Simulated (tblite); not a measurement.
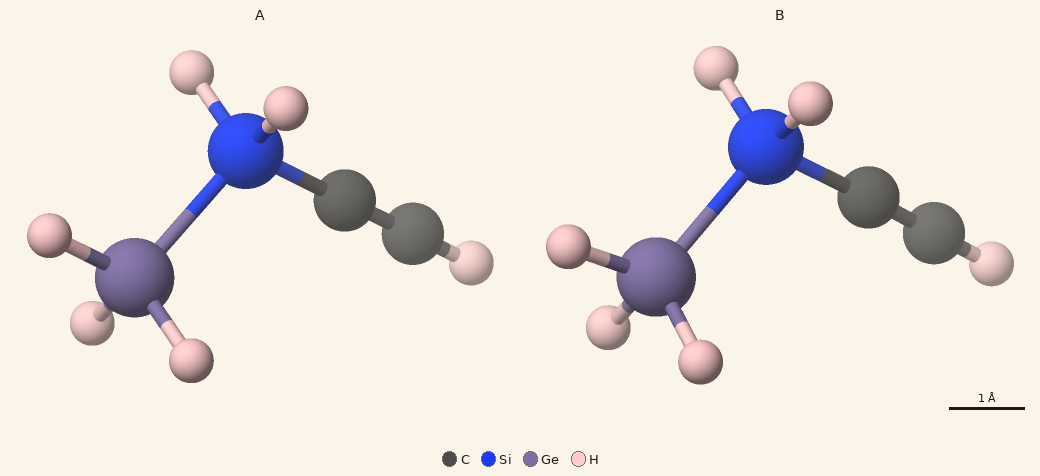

Two geometries of C2H6GeSi, drawn at one scale. One is the start of a relaxation, the other its converged end. Style: ball-and-stick. Shown at a tilt.

Computed with GFN2-xTB geometry optimisation, gas phase (tblite). 

Question: Which of the two is the end point?

Answer: Structure B is the relaxed one. An H atom moves most after the best rigid fit: 0.15 Å. By element the largest moves are H 0.15 Å, C 0.07 Å, Si 0.06 Å, Ge 0.02 Å. Near-neighbour distances that change, for instance: Ge–H 1.566 → 1.500 Å, C–Si 1.799 → 1.849 Å, Ge–H 1.543 → 1.503 Å, Ge–Si 2.317 → 2.338 Å. Among the angles between lasting bonds that change: H–Ge–H 110.6° → 103.1°, Si–Ge–H 109.4° → 115.6°, H–Ge–H 109.2° → 103.1°. After 24 geometry steps the energy has fallen by 4.85 kcal/mol.

Time and hardware: the GFN2-xTB geometry optimisation behind this (10 atoms in its input) needed 0.17 s (wall time) on one thread of Arm Neoverse N1, with a peak memory of 0.18 GiB. The host was shared, so the time is rough.
